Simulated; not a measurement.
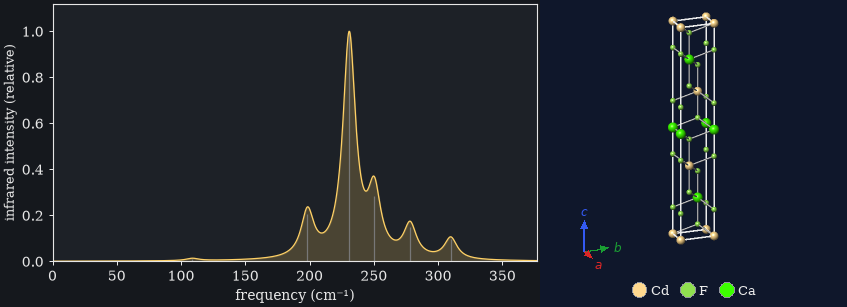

The picture above shows the infrared spectrum of the zone-centre phonons for CaCdF₄, space group R-3m (No. 166) (cell built by us, not taken from a database). Lines are broadened by Lorentzians of 12 cm⁻¹ full width; the spectrum is scaled to its strongest line. These are zero-field (TO) frequencies; inactive modes don't show. The conventional cell is drawn beside the plot.

The given structure:
```cif
data_structure
_symmetry_space_group_name_H-M 'P 1'
_symmetry_Int_Tables_number 1
_cell_length_a 6.6349
_cell_length_b 6.6349
_cell_length_c 6.6349
_cell_angle_alpha 33.420
_cell_angle_beta 33.420
_cell_angle_gamma 33.420
_cell_volume 78.90
loop_
_atom_site_label
_atom_site_type_symbol
_atom_site_fract_x
_atom_site_fract_y
_atom_site_fract_z
_atom_site_occupancy
Cd1 Cd 0.00000 0.00000 0.00000 1
F1 F 0.12467 0.12467 0.12467 1
F2 F 0.37487 0.37487 0.37487 1
Ca1 Ca 0.50000 0.50000 0.50000 1
F3 F 0.62513 0.62513 0.62513 1
F4 F 0.87533 0.87533 0.87533 1
```

Method: perturbation theory at the zone centre of a relaxed insulator, optical modes (intensities summed over a level), dielectric tensors and Born charges, a negative frequency is imaginary, spin-unpolarised plane waves. Level: PBEsol.

periodic directions 3; potentials PAW; wave cutoff 420 eV; k mesh 6×6×6.

**Which are the strongest infrared lines?**

The strongest infrared line is at 230.8 cm⁻¹, followed by 250.3 (29 % of it), 198.4 (21 % of it) and 278.2 (15 % of it).

Timing: the PBEsol phonon run behind this took 2.1 min (wall time) on 4 threads of Arm Neoverse V1, with a peak memory of 1.1 GiB. Launch command: `dft run input.yaml --threads 4 --pin off --max-ram 6451MiB --backend cpu --events-out ev --progress --plain --runs-dir out`. The host was shared, and the program was a development build.
